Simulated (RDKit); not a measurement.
**C2H4N2: geometry relaxation**

System: C2H4N2, SMILES NC#CN.
Method: MMFF94 (RDKit 2026.09.1).

The geometry comes from this level: PBE0-D4/def2-TZVP.

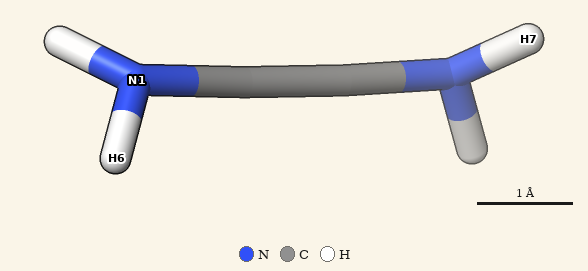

Fig. 1: The input geometry (stick view, seen at a tilt; atoms are numbered from 1 in the order of the input). Bond lengths as drawn: C–C 1.21 Å, C–N 1.34 Å and H–N 1.01 Å.

**Key numbers**

- outcome: converged
- total energy: −0.010333 hartree
- hardware: 1 thread of Arm Neoverse V1, 24 GiB of memory available, shared host
- peak memory: 0.074 GiB

**Input (ff.py)**
```python
# MMFF94 minimise with RDKit
import json
import numpy as np
from rdkit import Chem
from rdkit.Chem import AllChem
from rdkit.Chem import rdDetermineBonds

m = Chem.MolFromXYZFile("mol.xyz")
rdDetermineBonds.DetermineBonds(m, charge=0)
print("perceived SMILES:", Chem.MolToSmiles(Chem.RemoveHs(m)))
symbols = [a.GetSymbol() for a in m.GetAtoms()]
start = m.GetConformer().GetPositions().copy()

props = AllChem.MMFFGetMoleculeProperties(m, mmffVariant="MMFF94")
ff = AllChem.MMFFGetMoleculeForceField(m, props)
e0 = ff.CalcEnergy()
print(f"start   E = {e0:.5f} kcal/mol")
path, flag, n = [], 1, 0
while flag and n < 2000:
    flag = ff.Minimize(maxIts=20, forceTol=0.0001)
    n += 20
    path.append((n, ff.CalcEnergy(), m.GetConformer().GetPositions().tolist()))
    print(f"{n:5d}   E = {path[-1][1]:.5f} kcal/mol")
print("converged" if flag == 0 else "iteration limit reached")
final = m.GetConformer().GetPositions()
for a, p in zip(symbols, final):
    print(f"{a:<2} {p[0]:11.5f} {p[1]:11.5f} {p[2]:11.5f}")
print(f"energy gained {e0 - path[-1][1]:.4f} kcal/mol")
json.dump(dict(symbols=symbols, start=start.tolist(), start_energy=e0, energy=path[-1][1], final=final.tolist(), path=path, success=flag == 0), open("results.json", "w"))
```

**File mol.xyz**
```
8

N     -0.388300     1.867100    -0.356900
C     -0.098000     0.573200    -0.148200
C      0.218200    -0.576700     0.034800
N      0.577600    -1.862400     0.175700
H     -0.775500     2.102600    -1.257400
H     -0.831400     2.360000     0.402300
H      1.503900    -2.034500     0.534200
H     -0.114400    -2.486400     0.559700
```

Run as:
```bash
python ff.py
```

**Output**
```
perceived SMILES: NC#CN
start   E = 5.21493 kcal/mol
   20   E = -6.22571 kcal/mol
   40   E = -6.31893 kcal/mol
   60   E = -6.39901 kcal/mol
   80   E = -6.45033 kcal/mol
  100   E = -6.47316 kcal/mol
  120   E = -6.48127 kcal/mol
  140   E = -6.48377 kcal/mol
  160   E = -6.48398 kcal/mol
  180   E = -6.48398 kcal/mol
converged
N     -0.40736     2.00484    -0.19577
C     -0.10948     0.57806    -0.06121
C      0.13273    -0.59231     0.04704
N      0.43060    -2.01909     0.18161
H     -0.21505     2.37053    -1.12669
H     -1.37137     2.23870     0.03514
H      1.39495    -2.25276    -0.04808
H      0.23708    -2.38508     1.11216
energy gained 11.6989 kcal/mol
```

**Trajectory as extended XYZ (Å, eV, eV/Å), 9 frames, from step=20 to step=180**
```
8
Properties=species:S:1:pos:R:3 step=20 energy=-0.26997
N    -0.3528    2.0000   -0.3471
C    -0.0173    0.5868   -0.1756
C     0.2531   -0.5740   -0.0380
N     0.5820   -1.9896    0.1249
H    -0.8146    2.2000   -1.2318
H    -0.9321    2.3777    0.4002
H     1.4890   -2.1455    0.5613
H    -0.1152   -2.5126    0.6502
8
Properties=species:S:1:pos:R:3 step=40 energy=-0.27402
N    -0.3537    2.0059   -0.3081
C    -0.0314    0.5861   -0.1536
C     0.2258   -0.5792   -0.0268
N     0.5413   -2.0006    0.1273
H    -0.6734    2.2420   -1.2468
H    -1.0509    2.3405    0.3551
H     1.5055   -2.1682    0.4144
H    -0.0710   -2.4837    0.7827
8
Properties=species:S:1:pos:R:3 step=60 energy=-0.27749
N    -0.3634    2.0103   -0.2646
C    -0.0500    0.5882   -0.1139
C     0.1975   -0.5802    0.0004
N     0.4997   -2.0060    0.1381
H    -0.5083    2.2869   -1.2357
H    -1.1853    2.3015    0.2646
H     1.4961   -2.2012    0.2486
H     0.0058   -2.4566    0.9067
8
Properties=species:S:1:pos:R:3 step=80 energy=-0.27971
N    -0.3754    2.0072   -0.2373
C    -0.0747    0.5820   -0.0970
C     0.1719   -0.5873    0.0129
N     0.4744   -2.0127    0.1486
H    -0.3955    2.3187   -1.2075
H    -1.2578    2.2789    0.1937
H     1.4733   -2.2131    0.1434
H     0.0759   -2.4308    0.9874
8
Properties=species:S:1:pos:R:3 step=100 energy=-0.28070
N    -0.3890    2.0076   -0.2175
C    -0.0888    0.5812   -0.0792
C     0.1545   -0.5883    0.0300
N     0.4526   -2.0154    0.1631
H    -0.3119    2.3405   -1.1762
H    -1.3145    2.2606    0.1243
H     1.4410   -2.2330    0.0490
H     0.1480   -2.4103    1.0506
8
Properties=species:S:1:pos:R:3 step=120 energy=-0.28105
N    -0.3982    2.0059   -0.2057
C    -0.0998    0.5791   -0.0699
C     0.1418   -0.5910    0.0378
N     0.4409   -2.0179    0.1719
H    -0.2603    2.3566   -1.1520
H    -1.3449    2.2499    0.0793
H     1.4191   -2.2420   -0.0011
H     0.1935   -2.3977    1.0838
8
Properties=species:S:1:pos:R:3 step=140 energy=-0.28116
N    -0.4048    2.0050   -0.1985
C    -0.1071    0.5782   -0.0641
C     0.1354   -0.5921    0.0442
N     0.4335   -2.0189    0.1789
H    -0.2272    2.3673   -1.1338
H    -1.3644    2.2417    0.0478
H     1.4021   -2.2501   -0.0353
H     0.2247   -2.3882    1.1049
8
Properties=species:S:1:pos:R:3 step=160 energy=-0.28117
N    -0.4073    2.0049   -0.1958
C    -0.1095    0.5781   -0.0612
C     0.1328   -0.5923    0.0471
N     0.4306   -2.0191    0.1816
H    -0.2151    2.3705   -1.1268
H    -1.3714    2.2386    0.0352
H     1.3950   -2.2527   -0.0480
H     0.2370   -2.3851    1.1121
8
Properties=species:S:1:pos:R:3 step=180 energy=-0.28117
N    -0.4074    2.0048   -0.1958
C    -0.1095    0.5781   -0.0612
C     0.1327   -0.5923    0.0470
N     0.4306   -2.0191    0.1816
H    -0.2150    2.3705   -1.1267
H    -1.3714    2.2387    0.0351
H     1.3949   -2.2528   -0.0481
H     0.2371   -2.3851    1.1122
```

Time and hardware: the RDKit run behind this (8 atoms in its input) needed 0.24 s of wall time on one thread of Arm Neoverse V1. The machine was shared, so the time is rough.
